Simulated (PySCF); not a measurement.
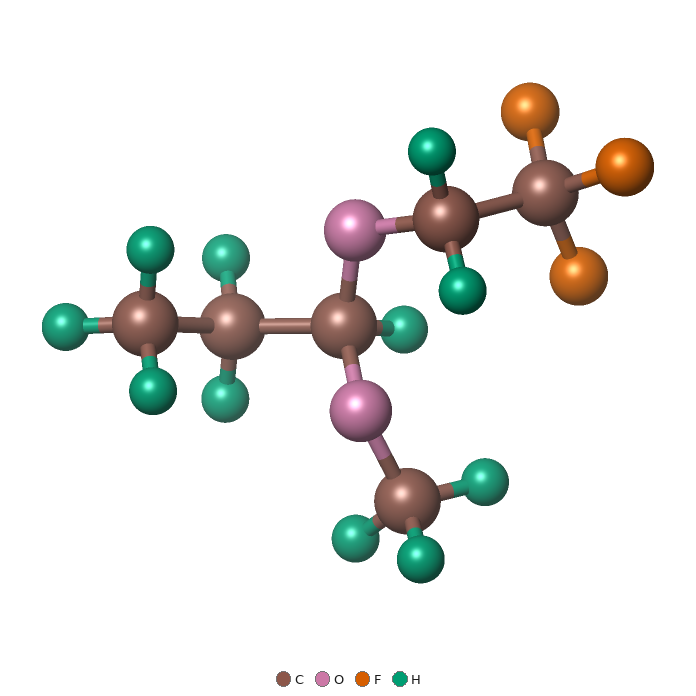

Ball-and-stick drawing of a structure.

Computed geometry: PBE0-D3(BJ)/def2-SVP optimisation. No frequency run is at hand to confirm it as a minimum.

Describe the molecule.

It has 22 atoms: 6 carbon, 11 hydrogen, 3 fluorine and 2 oxygen (C₆H₁₁F₃O₂). As SMILES it reads `CC[C@H](OC)OCC(F)(F)F`. It has no ring. Among its groups: ether, C–F bond. This geometry has C1 symmetry. Coordination: 6 C tetrahedral; 2 O bent.

More results for the same structure follow; atom numbers are the same in all pictures, views and colours differ.

**Bond orders**

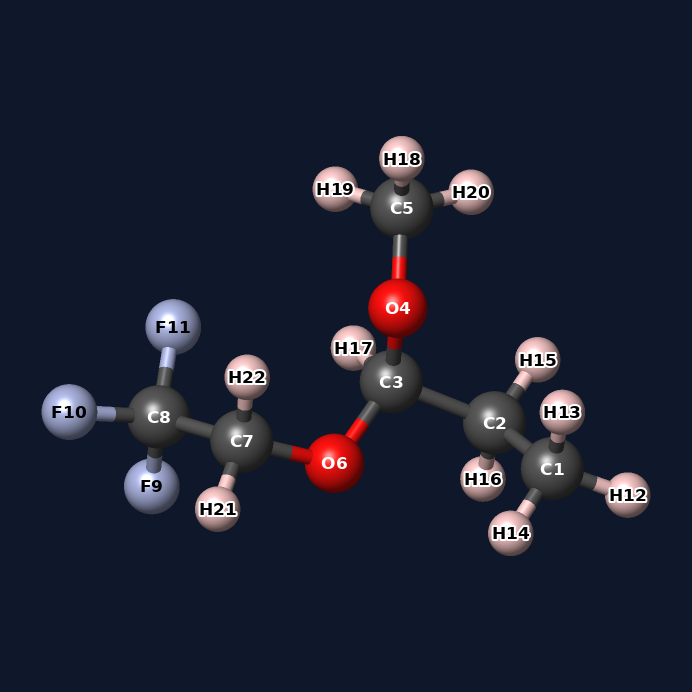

Every bond is drawn as one stick. No frequency run is at hand to confirm it as a minimum. Level of theory: PBE0/pcSseg-1 in acetone (IEF-PCM) (PySCF 2.14.0).

List the Mayer bond orders of C1–C2, C2–C3, C3–O4, C3–O6, O4–C5, O6–C7, C7–C8, C8–F9, C8–F10, C8–F11 (bonds between heavy atoms, one of each equivalent set).

```
  bond  Mayer order  length (Å)
 C1–C2         1.04       1.519
 C2–C3         1.03       1.518
 C3–O4         0.89       1.399
 C3–O6         0.91       1.400
 O4–C5         0.92       1.398
 O6–C7         0.95       1.390
 C7–C8         1.00       1.516
 C8–F9         1.01       1.330
C8–F10         1.00       1.336
C8–F11         0.98       1.344
```

**Dipole moment**

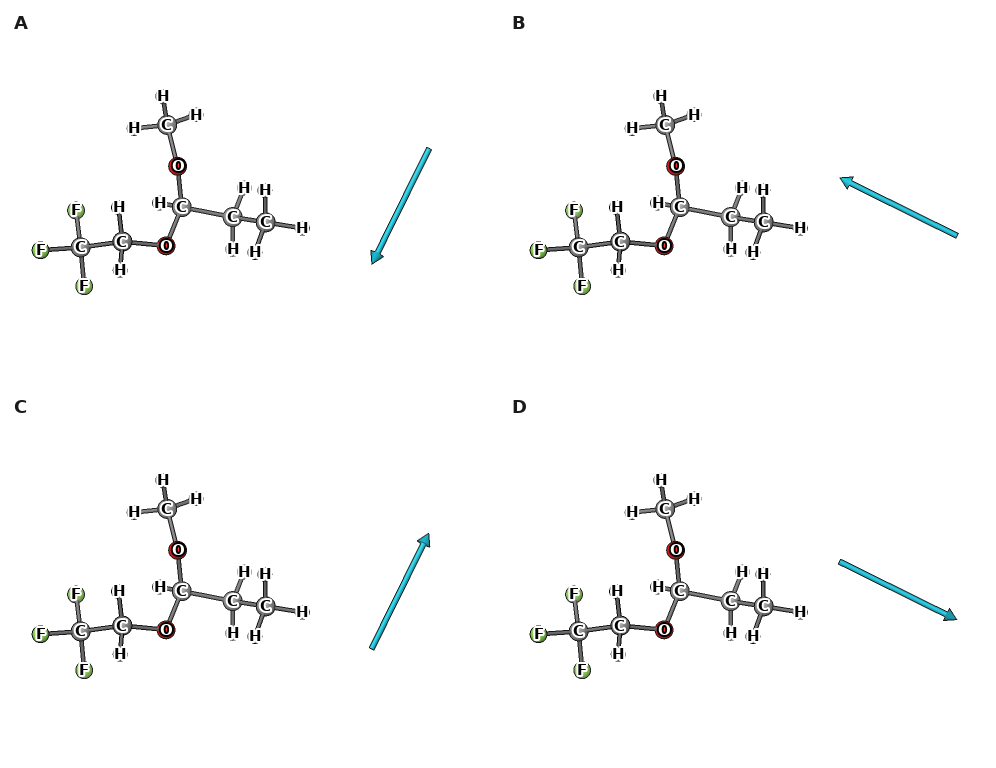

The same molecule four times, each with an arrow. No frequency run is at hand to confirm it as a minimum. Properties computed with PBE0/pcSseg-1 in acetone (IEF-PCM) (PySCF 2.14.0).

> Which arrow points along the dipole moment, from the negative to the positive end?

C. The dipole moment is 2.25 D.

**NMR shielding**

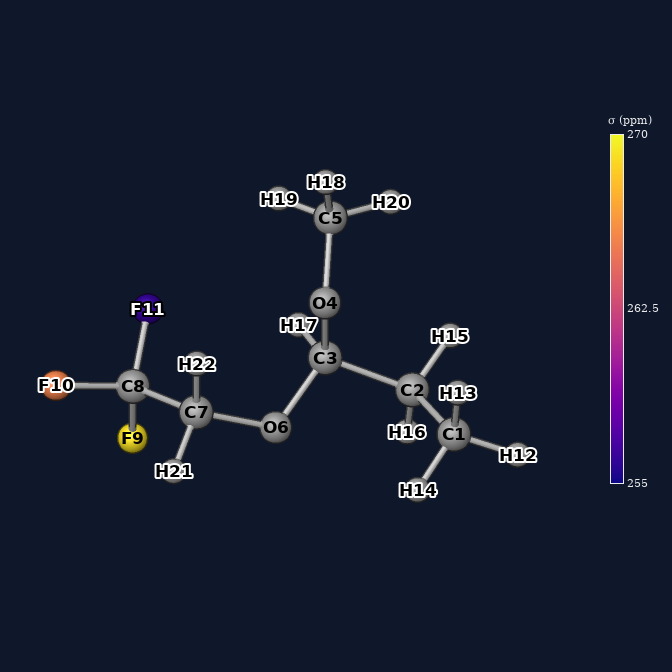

Atoms are coloured by their isotropic NMR shieldings (F only, the others grey). No frequency run is at hand to confirm it as a minimum. Method: GIAO PBE0/pcSseg-1 NMR shielding, non-relativistic, IEF-PCM tetrahydrofuran (PySCF 2.14.0).

Give the isotropic NMR shieldings of the F atoms atom by atom.

```csv
atom,σ (ppm)
F9,269.1
F10,265.4
F11,256.1
```

Wall times with 22 atoms in the input: PBE0/pcSseg-1 NMR shielding (2 runs), 72 to 79 s each; PBE0-D3(BJ)/def2-SVP geometry optimisation, 9 min. They ran on one thread (processor not recorded). Each time covers all that its run computed.
